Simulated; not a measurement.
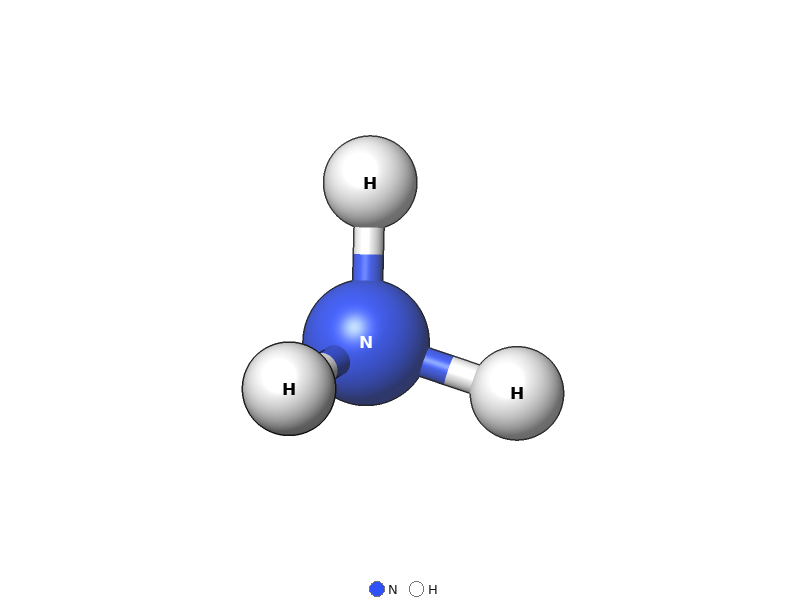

The geometry was computed by an optimisation with PBE0-D4/def2-TZVP. Level of theory: RKS PBE0-D4/def2-TZVPP.

What does the calculation give?

The species is NH3.
- HOMO energy (Kohn–Sham orbital): −7.58 eV
- LUMO energy (Kohn–Sham orbital): 1.03 eV
- HOMO–LUMO gap: 8.62 eV

Timing: a run of the PBE0-D4/def2-TZVPP calculation behind this (4 atoms in its input) needed 0.25 s of wall time on 4 threads of Arm Neoverse V1. The host was shared with other jobs. The program was a development build.
